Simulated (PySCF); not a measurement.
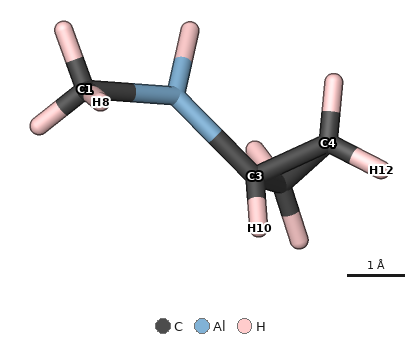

*The starting structure (stick view, seen at a tilt; atoms are numbered from 1 in the order of the input). Sticks mark near contacts.*

Bond lengths as drawn: Al–C 2.00 to 2.02 Å, Al–H 1.57 Å, C–C 1.48 to 1.50 Å and C–H 1.07 to 1.11 Å.

Run report: C$_{4}$H$_{9}$Al, geometry relaxation

System: C$_{4}$H$_{9}$Al, SMILES [CH3][AlH][CH]1CC1.
Method: PBE0-D3(BJ)/def2-SVP geometry optimisation, gas phase (PySCF 2.14.0).

## Input
```
{"job": {"xc": "PBE0", "basis": "def2-SVP", "d3": "d3bj", "grid": 1, "shake": 0.01, "kind": "geom"}, "charge": 0, "multiplicity": 1}
C      2.825360    -0.237050     0.061100
Al     0.904110     0.357200     0.210240
C     -0.780000    -0.568040    -0.327980
C     -1.813660     0.417490    -0.727950
C     -1.919640    -0.240990     0.597260
H      3.481070     0.640680     0.207150
H      3.097790    -0.973480     0.794670
H      3.059120    -0.631080    -0.930620
H      0.569370     1.749420     0.855590
H     -0.854620    -1.543890    -0.787430
H     -1.599730     1.467460    -0.733190
H     -2.549240     0.127610    -1.481410
H     -1.736230     0.401290     1.460920
H     -2.690850    -0.981670     0.793890
```

The first line tells a small driver script what to run in PySCF; the rest is the geometry in Å.

Machine: 1 CPU thread, shared host.

Launched with:
```bash
OMP_NUM_THREADS=1 python <driver script> task.json out
```

## The program's output
```
step   0  E = -399.73883063  max force = 0.032714
step   1  E = -399.74465471  max force = 0.005005
step   2  E = -399.74533434  max force = 0.002633
step   3  E = -399.74551558  max force = 0.001735
step   4  E = -399.74554544  max force = 0.001060
step   5  E = -399.74555127  max force = 0.000441
optimisation converged
```

## Trajectory as extended XYZ (Å, eV, eV/Å), 6 frames, from step=0 to step=5
```
14
Properties=species:S:1:pos:R:3:forces:R:3 step=0 energy=-10877.44763
C     2.8254   -0.2371    0.0611   -0.8995   1.2694  -0.4617
Al    0.9041    0.3572    0.2102    0.2580  -1.0164  -0.3113
C    -0.7800   -0.5680   -0.3280    1.6822   0.2365   0.5908
C    -1.8137    0.4175   -0.7279   -1.3309  -0.4211  -0.3420
C    -1.9196   -0.2410    0.5973   -0.1462   0.3956   0.4042
H     3.4811    0.6407    0.2072   -0.0523  -0.0669   0.0767
H     3.0978   -0.9735    0.7947    0.2129  -0.7324   0.6551
H     3.0591   -0.6311   -0.9306    0.0189  -0.2661  -0.2790
H     0.5694    1.7494    0.8556   -0.0475   0.3460   0.1417
H    -0.8546   -1.5439   -0.7874    0.1095  -0.3949  -0.2930
H    -1.5997    1.4675   -0.7332    0.2751   0.8786  -0.0716
H    -2.5492    0.1276   -1.4814    0.0003  -0.0270  -0.1497
H    -1.7362    0.4013    1.4609    0.0885   0.0197   0.2092
H    -2.6909   -0.9817    0.7939   -0.1689  -0.2209  -0.1694
14
Properties=species:S:1:pos:R:3:forces:R:3 step=1 energy=-10877.60611
C     2.7709   -0.2784    0.0309   -0.1562   0.0879   0.0423
Al    0.9361    0.4140    0.2422    0.0474  -0.2569  -0.0682
C    -0.7140   -0.4849   -0.2845    0.2238   0.0360   0.1035
C    -1.8389    0.4339   -0.7249   -0.2574   0.0518   0.0286
C    -1.9196   -0.2208    0.6049   -0.0342   0.1359   0.1074
H     3.5021    0.5313    0.1676    0.0846   0.0604   0.0494
H     3.0120   -1.0604    0.7762   -0.0630   0.0440  -0.0960
H     2.9500   -0.7088   -0.9680   -0.0491  -0.0879   0.0123
H     0.6652    1.8391    0.9093    0.0363   0.0348   0.0179
H    -0.7205   -1.4756   -0.7576    0.0388   0.0877  -0.0133
H    -1.6787    1.5191   -0.7465    0.0621  -0.0553  -0.0471
H    -2.5250    0.0813   -1.4978    0.0209  -0.0371  -0.1214
H    -1.7982    0.4175    1.4870    0.0316  -0.0244   0.0446
H    -2.6486   -1.0213    0.7538    0.0143  -0.0772  -0.0599
14
Properties=species:S:1:pos:R:3:forces:R:3 step=2 energy=-10877.62460
C     2.7466   -0.2837    0.0254    0.0519   0.1354  -0.0079
Al    0.9503    0.4560    0.2673   -0.0468  -0.0725  -0.0295
C    -0.6886   -0.4393   -0.2631   -0.0376  -0.0075   0.0338
C    -1.8501    0.4248   -0.7301   -0.0808   0.0502   0.0375
C    -1.9221   -0.2223    0.6044   -0.0142   0.0633   0.0395
H     3.5158    0.4955    0.1577    0.0172  -0.0496   0.0036
H     2.9611   -1.0798    0.7592   -0.0181  -0.0158   0.0002
H     2.8861   -0.7264   -0.9750   -0.0245  -0.0299   0.0100
H     0.7158    1.8853    0.9449    0.0329   0.0041   0.0091
H    -0.6585   -1.4257   -0.7389    0.0529  -0.0293  -0.0143
H    -1.7159    1.5119   -0.7672   -0.0134  -0.0083  -0.0239
H    -2.4971    0.0346   -1.5219    0.0500  -0.0026  -0.0208
H    -1.8360    0.4139    1.4930   -0.0042  -0.0066  -0.0149
H    -2.6147   -1.0589    0.7369    0.0347  -0.0309  -0.0223
14
Properties=species:S:1:pos:R:3:forces:R:3 step=3 energy=-10877.62953
C     2.7397   -0.2853    0.0222    0.0511   0.0678  -0.0170
Al    0.9601    0.4834    0.2814   -0.0407   0.0170  -0.0034
C    -0.6780   -0.4091   -0.2473   -0.0892   0.0247   0.0123
C    -1.8599    0.4221   -0.7319    0.0000  -0.0065   0.0060
C    -1.9298   -0.2231    0.6027    0.0057  -0.0261  -0.0121
H     3.5384    0.4644    0.1472   -0.0020  -0.0385  -0.0101
H     2.9329   -1.0904    0.7517   -0.0057  -0.0230   0.0272
H     2.8498   -0.7395   -0.9768   -0.0028  -0.0031  -0.0026
H     0.7574    1.9150    0.9659    0.0189  -0.0059   0.0052
H    -0.6197   -1.3952   -0.7233    0.0284  -0.0195  -0.0025
H    -1.7607    1.5120   -0.7775    0.0158   0.0030   0.0034
H    -2.4721    0.0059   -1.5378    0.0103   0.0005   0.0023
H    -1.8758    0.4132    1.4932    0.0035   0.0045  -0.0146
H    -2.5900   -1.0875    0.7228    0.0067   0.0049   0.0059
14
Properties=species:S:1:pos:R:3:forces:R:3 step=4 energy=-10877.63035
C     2.7351   -0.2849    0.0198    0.0092   0.0191  -0.0049
Al    0.9617    0.5000    0.2880   -0.0072  -0.0027  -0.0058
C    -0.6747   -0.3986   -0.2394   -0.0545   0.0044   0.0114
C    -1.8617    0.4198   -0.7326    0.0310  -0.0030  -0.0172
C    -1.9341   -0.2259    0.6012    0.0198  -0.0221  -0.0111
H     3.5489    0.4477    0.1386    0.0061  -0.0097  -0.0055
H     2.9167   -1.0935    0.7499   -0.0063  -0.0037   0.0123
H     2.8304   -0.7452   -0.9781    0.0004   0.0019  -0.0020
H     0.7748    1.9320    0.9759    0.0051  -0.0063   0.0012
H    -0.6016   -1.3848   -0.7146    0.0176  -0.0023   0.0055
H    -1.7669    1.5101   -0.7793   -0.0110   0.0037   0.0077
H    -2.4601   -0.0029   -1.5452   -0.0041   0.0054   0.0041
H    -1.8923    0.4113    1.4912   -0.0010   0.0062  -0.0017
H    -2.5834   -1.0989    0.7172   -0.0051   0.0090   0.0058
14
Properties=species:S:1:pos:R:3:forces:R:3 step=5 energy=-10877.63050
C     2.7351   -0.2849    0.0191   -0.0028  -0.0014  -0.0050
Al    0.9622    0.5020    0.2883    0.0045   0.0008  -0.0010
C    -0.6749   -0.3971   -0.2371   -0.0227   0.0047   0.0100
C    -1.8613    0.4200   -0.7332    0.0177  -0.0060  -0.0187
C    -1.9357   -0.2261    0.6005    0.0129  -0.0109  -0.0021
H     3.5536    0.4426    0.1356    0.0012  -0.0004  -0.0012
H     2.9122   -1.0934    0.7511   -0.0034   0.0024   0.0022
H     2.8272   -0.7478   -0.9780    0.0022  -0.0013   0.0009
H     0.7802    1.9334    0.9775   -0.0011  -0.0002   0.0023
H    -0.5974   -1.3835   -0.7113    0.0055   0.0013   0.0011
H    -1.7696    1.5107   -0.7784   -0.0025   0.0012   0.0052
H    -2.4577   -0.0029   -1.5470   -0.0053   0.0026   0.0019
H    -1.8968    0.4123    1.4897    0.0003   0.0023   0.0008
H    -2.5846   -1.0994    0.7159   -0.0064   0.0047   0.0036
```

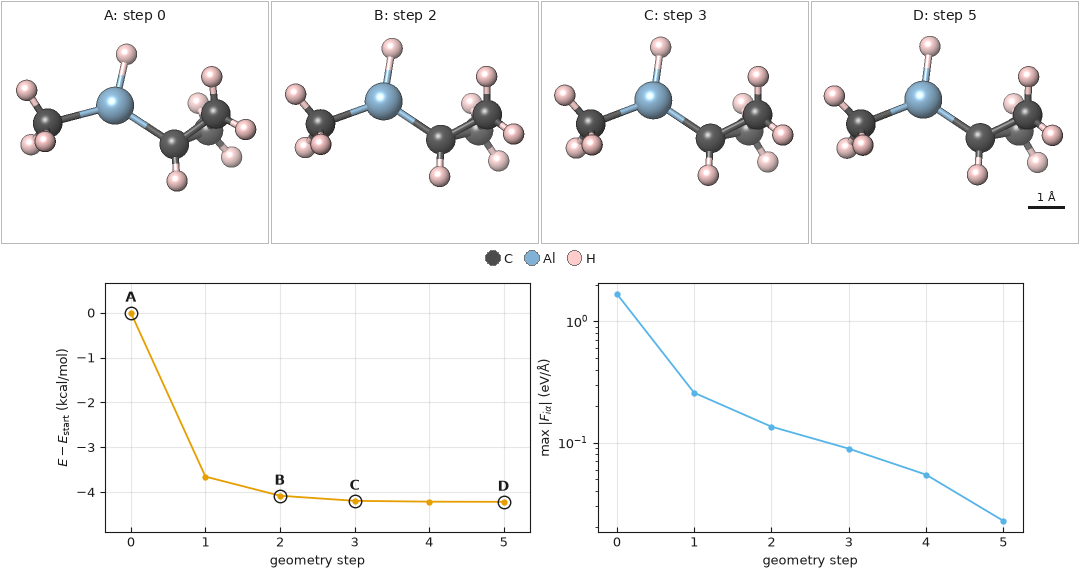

*Frames of the relaxation (ball-and-stick view, seen at a tilt) above the curves, on which the letters mark them (steps are counted from 0).*

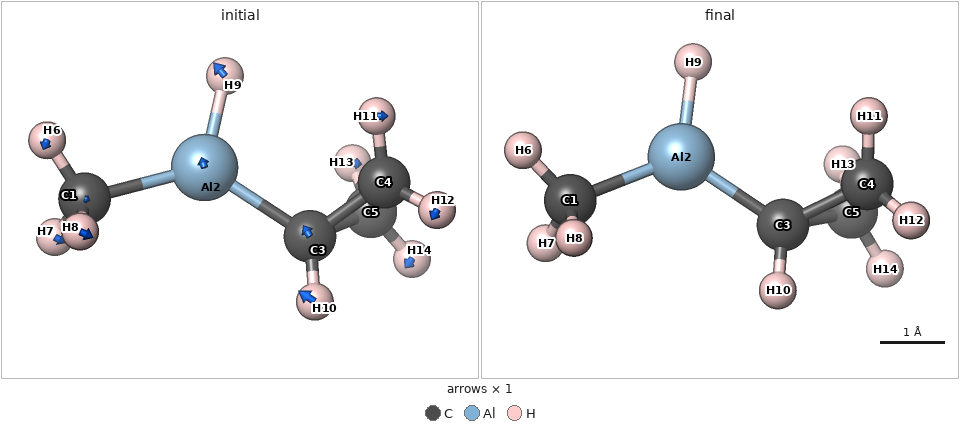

*Before (left) and after (right) the relaxation, at one scale (ball-and-stick view, seen at a tilt). The blue arrows give the displacements, at true length.*

The atom that moves furthest after the best rigid fit is H10 (0.32 Å). By element the largest moves are H 0.32 Å, C 0.22 Å, Al 0.18 Å. Among the contacts that change: C1–Al2 2.017 → 1.958 Å, Al2–C3 1.995 → 1.940 Å, C3–C4 1.483 → 1.523 Å, C1–H7 1.075 → 1.105 Å. Among the angles that change: Al2–C3–C4 110.7° → 119.8°, Al2–C3–H10 126.3° → 118.3°, Al2–C3–C5 111.9° → 119.8°. The energy falls by 4.22 kcal/mol in 5 geometry steps. Largest force component: 1.7 eV/Å at the start, 0.023 eV/Å at the end. (Atoms are counted from 1 in the order of the input.)

## Summary

| quantity | value |
| --- | --- |
| outcome | converged |
| total energy | −399.745551 hartree |
| dipole moment | 0.84 D |
| point group | C1 |
| wall time | 31 s |
| peak memory | 0.51 GiB |

Hardware used: one thread of Arm Neoverse V1. The machine was shared with other jobs.
